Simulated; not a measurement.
# A vibronic line shape, S = 13.1

A model of a colour centre with displaced harmonic modes; the modes are chosen for illustration and stand for no material. The left panel shows one vibration and how strongly an electronic transition excites it, the right one the spectrum that follows, at 77 K, 200 K and 400 K. The transition without any vibration lies at 2.300 eV (dashed).

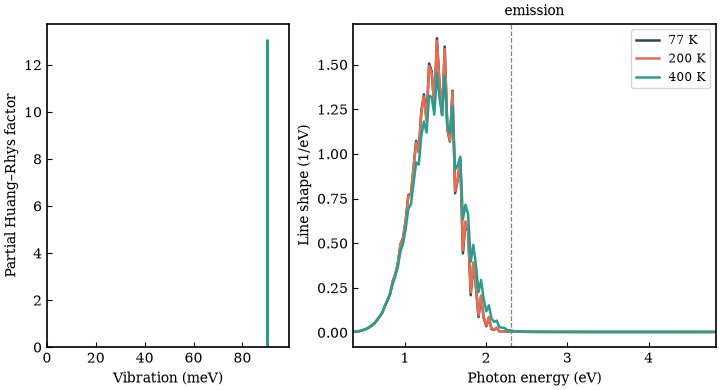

The Huang–Rhys factor is 13.10, the mean number of quanta that the transition leaves behind at low temperature, and the relaxation energy 1.18 eV. At absolute zero the zero-phonon line has a share exp(−13.10) = 2.0 × 10⁻⁶ of the line shape, before the factor of the photon energy that emission and absorption add, so the spectrum is all sideband.

Values given without a source come from calculations.

Measured cost: 0.9 s on 1 thread of Arm Neoverse N1, shared host (sum-sidebands (post-processing)).
